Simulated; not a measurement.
# C2H4FNSi: molecular dynamics, part 2 of 2

Purpose: to follow the molecule's vibrations and see whether its bonds hold. The start is relaxed first. Runs: 80 steps of 0.5 fs at constant energy, with velocities drawn for 700 K; 111 steps of 1 fs under a Nosé-Hoover thermostat at 1500 K. SMILES of the start: C[SiH]1N=C1F.

UKS r2SCAN/6-31G. The steps go on from the part before.

### Step 8. The log goes on: dynamics from the last frame of an earlier run

Output, continued (excerpt; [...] marks lines left out):

```text
md step    55: t =    55.00 fs  T =   941.9 K  F+E_penalty+E_count = -14213.94698132 eV  E_kin = 0.852257 eV  conserved = -14213.10446026 eV  (30 SCF iters)
[...]
md step    69: t =    69.00 fs  T =  1164.3 K  F+E_penalty+E_count = -14214.14076855 eV  E_kin = 1.053457 eV  conserved = -14213.10363649 eV  (30 SCF iters)
[...]
md step    83: t =    83.00 fs  T =   701.7 K  F+E_penalty+E_count = -14213.70479146 eV  E_kin = 0.634880 eV  conserved = -14213.09302700 eV  (31 SCF iters)
[...]
md step    97: t =    97.00 fs  T =   761.8 K  F+E_penalty+E_count = -14213.75214022 eV  E_kin = 0.689268 eV  conserved = -14213.09508590 eV  (33 SCF iters)
[...]
md step   110: t =   110.00 fs  T =  1137.4 K  F+E_penalty+E_count = -14214.08455364 eV  E_kin = 1.029148 eV  conserved = -14213.09642777 eV  (33 SCF iters)
[...]
Total energy: -14214.12919488 eV, -522.3596132292 hartree
Atom 0 at    -1.267915    -0.590629    -0.180852 Å, force    -0.605337     0.444791     2.341309 eV/Å
Atom 1 at     0.169422     0.313980     0.695868 Å, force     0.533592    -0.665590     0.055495 eV/Å
Atom 2 at     1.844387    -0.670722    -0.311450 Å, force    -0.057477    -0.068513    -0.245120 eV/Å
Atom 3 at     1.694679     0.561635    -0.471703 Å, force    -0.374414     0.523370     1.830482 eV/Å
Atom 4 at     2.521925     1.637072    -0.745814 Å, force    -0.075168    -0.245765    -0.525444 eV/Å
Atom 5 at    -1.624843    -1.371536     0.497904 Å, force     0.301614    -0.410682    -0.224669 eV/Å
Atom 6 at    -0.880696    -0.942774    -1.073501 Å, force     0.916040    -1.227156    -1.888202 eV/Å
Atom 7 at    -2.156535    -0.054826    -0.429248 Å, force    -0.622722     1.116482    -0.080789 eV/Å
Atom 8 at     0.346965    -0.136264     2.220950 Å, force    -0.016130     0.533064    -1.263063 eV/Å
Dipole moment:    -0.677845     0.092743     0.217532 e Å
```

Wall time 23 min (1 thread of an Arm CPU, shared host); peak memory 0.17 GiB.

### Step 9. Frames and traces

One step in 8; energies are changes from step 0:

```
time (fs)  T (K)  potential energy change (meV/atom)  conserved energy change (meV/atom)
      0.0   1500                                 0.0                                0.00
      8.0    733                                80.1                                2.97
     16.0   1073                                44.5                                1.49
     24.0   1057                                47.7                                3.03
     32.0    981                                53.9                                1.44
     40.0    926                                61.0                                2.75
     48.0   1005                                52.2                                1.55
     56.0    876                                66.1                                2.30
     64.0   1123                                41.7                                2.34
     72.0    818                                73.1                                2.55
     80.0    930                                61.5                                1.82
     88.0   1274                                27.7                                2.06
     96.0    730                                83.7                                2.72
    104.0    806                                76.2                                2.27
    111.0   1184                                38.3                                1.80
```

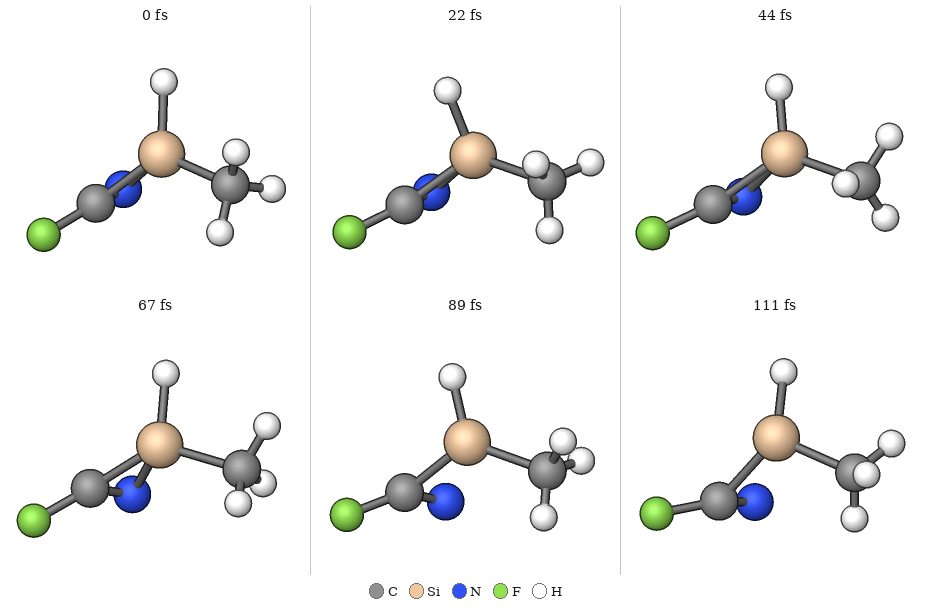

Six frames of the run, seen from a chosen angle. Sticks join atoms within a bonding distance in each frame.

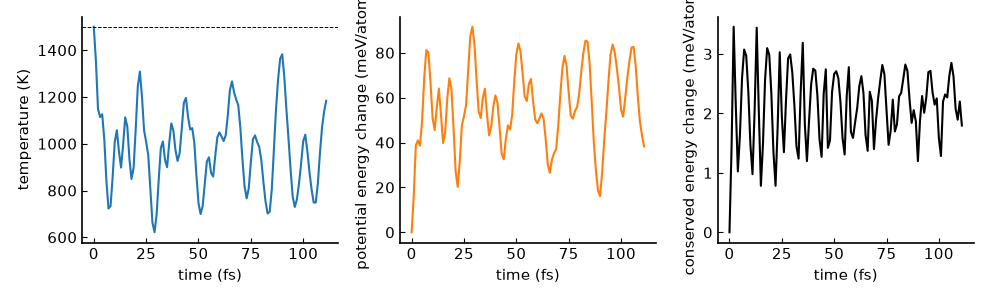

Time series of the run, each on its own scale. The dashed line is the set temperature.

### Step 10. Snapshots as a file

Positions (Å) and forces (eV/Å):

```xyz
9
time_fs=14.0 T=996 dE=0.4747
C    -1.395   -0.370   -0.225    0.509   -3.068    0.373
Si    0.181    0.061    0.564    1.738    0.421    0.611
N     2.052   -0.504    0.165    0.275   -1.089    0.293
C     1.675    0.610   -0.287    1.373    2.248   -1.897
F     2.474    1.612   -0.974   -0.948   -1.284    0.726
H    -1.307   -0.432   -1.284   -0.339    0.300   -0.869
H    -1.956    0.363    0.204   -2.410    2.813    0.270
H    -1.891   -1.269    0.175    0.484   -0.214   -0.301
H     0.302    0.823    1.812   -0.683   -0.128    0.793
9
time_fs=28.0 T=663 dE=0.7858
C    -1.573   -0.445   -0.180    0.786    2.009   -3.601
Si    0.254    0.059    0.593   -2.589    0.297   -1.883
N     2.023   -0.451    0.095   -0.217    0.492   -0.337
C     1.688    0.735   -0.384   -1.242   -3.040    2.201
F     2.546    1.561   -0.908    1.592    2.067   -1.585
H    -1.440   -0.730   -1.302    0.256   -0.488    1.810
H    -2.314    0.449   -0.471    1.539   -1.357    1.831
H    -2.027   -1.244    0.378   -0.435   -0.283    0.267
H    -0.097    0.705    1.834    0.311    0.301    1.297
9
time_fs=42.0 T=1064 dE=0.4208
C    -1.550   -0.512   -0.204   -0.071    1.579    2.568
Si    0.166    0.094    0.597    0.121   -0.524   -1.970
N     1.996   -0.468    0.031   -1.034    0.669   -0.354
C     1.676    0.729   -0.350    1.764   -0.458    0.306
F     2.666    1.610   -0.926   -1.590   -0.511    0.474
H    -1.441   -1.333   -0.929   -0.253    0.957   -0.412
H    -2.116    0.514   -0.372    0.838   -2.450   -0.632
H    -2.051   -0.965    0.716    0.325    0.408   -0.984
H     0.154    0.180    2.039   -0.100    0.330    1.004
9
time_fs=56.0 T=876 dE=0.5953
C    -1.429   -0.541   -0.098   -1.338   -2.016    1.339
Si    0.090    0.128    0.568    3.630    1.592   -0.558
N     1.895   -0.490   -0.058    0.534   -2.779   -0.078
C     1.819    0.718   -0.282   -2.064    2.183   -0.009
F     2.667    1.628   -0.915   -0.379   -0.372    0.378
H    -1.299   -1.420   -0.695    0.261   -1.052   -0.125
H    -1.912    0.089   -0.724   -1.460    2.628   -2.412
H    -2.218   -0.715    0.675    0.922   -0.257   -0.089
H     0.344   -0.059    1.954   -0.105    0.073    1.553
9
time_fs=69.0 T=1164 dE=0.3327
C    -1.493   -0.603   -0.136    4.299   -0.697   -0.144
Si    0.204    0.216    0.567   -2.177   -1.035    0.472
N     1.817   -0.587   -0.178    0.207    2.260    0.174
C     1.766    0.732   -0.189    1.289   -1.623   -1.481
F     2.621    1.615   -0.869   -0.709   -0.464    0.718
H    -1.127   -1.639   -0.262   -0.058    0.017   -0.116
H    -1.744   -0.266   -1.102   -1.126    0.759   -0.874
H    -2.115   -0.638    0.692   -2.039    0.555    1.202
H     0.058    0.136    2.059    0.314    0.226    0.049
9
time_fs=83.0 T=702 dE=0.7687
C    -1.363   -0.653   -0.156   -1.911    1.491   -1.041
Si    0.224    0.268    0.601   -1.412   -0.471   -0.180
N     1.780   -0.599   -0.291    0.614   -0.563    0.665
C     1.791    0.675   -0.252   -2.672   -1.756    0.963
F     2.538    1.580   -0.778    2.446    2.513   -1.702
H    -1.271   -1.740    0.108   -0.098    0.821   -0.719
H    -1.816   -0.392   -1.239    2.320   -1.082    1.593
H    -2.299   -0.245    0.298    0.622   -0.348    1.032
H     0.138    0.623    2.105    0.090   -0.605   -0.610
9
time_fs=97.0 T=762 dE=0.7213
C    -1.250   -0.573   -0.106   -2.377   -0.118   -0.429
Si    0.144    0.276    0.619    2.066    0.815    2.851
N     1.817   -0.686   -0.325   -0.088    0.358    0.389
C     1.663    0.566   -0.330    1.879    1.724   -1.090
F     2.572    1.662   -0.767   -1.442   -1.679    0.483
H    -1.258   -1.621    0.196   -0.470   -0.092    0.753
H    -0.814   -0.717   -1.114   -1.450    0.666   -0.513
H    -2.286   -0.028    0.132    2.183   -1.452   -1.333
H     0.357    0.411    2.178   -0.300   -0.224   -1.111
9
time_fs=111.0 T=1184 dE=0.3443
C    -1.268   -0.591   -0.181   -0.605    0.445    2.341
Si    0.169    0.314    0.696    0.534   -0.666    0.056
N     1.844   -0.671   -0.311   -0.058   -0.069   -0.245
C     1.695    0.562   -0.472   -0.374    0.523    1.831
F     2.522    1.637   -0.746   -0.075   -0.246   -0.525
H    -1.625   -1.371    0.498    0.302   -0.411   -0.225
H    -0.881   -0.943   -1.073    0.916   -1.227   -1.888
H    -2.156   -0.055   -0.429   -0.623    1.117   -0.081
H     0.347   -0.136    2.221   -0.016    0.533   -1.263
```

On run 2: Against a set 1500 K the second half averages 982 K with a spread of 174 K; 57 meV/atom has gone into potential energy, and a thermostat that acts over some 300 fs has not made it up in 111 fs. The conserved energy strays from its start by at most 3.46 meV/atom, 3.5 % of the mean kinetic energy, fair for a step of 1 fs. The bonding pattern survives the run.

### Step 11. What came out

What follows sums up all 2 parts.

| quantity | value |
| --- | --- |
| relaxation of the start | 11 moves, 0.899 eV lower |
| run 1: length | 80 steps of 0.5 fs |
| run 1: temperature, first and last step | 700 and 365 K |
| run 1: temperature, second half | mean 319 K, from 227 to 408 K |
| run 1: potential energy, second half | +38 meV/atom from this run's first step |
| run 1: largest change of the total energy | 0.13 meV/atom |
| run 1: bonds formed or broken | 0 |
| run 2: length | 111 steps of 1 fs |
| run 2: temperature, first and last step | 1500 and 1184 K |
| run 2: temperature, second half | mean 982 K, from 702 to 1382 K |
| run 2: potential energy, second half | +57 meV/atom from this run's first step |
| run 2: largest change of the conserved energy | 3.46 meV/atom |
| run 2: bonds formed or broken | 0 |

Mean temperatures of the second halves: 319 K, 982 K. No bond formed or broke in any run. A run of 111 fs with 9 atoms shows the motion but fixes no equilibrium value. The nuclei move classically, without zero-point motion, which matters most for hydrogen. In so small a basis the energies are only a sketch.
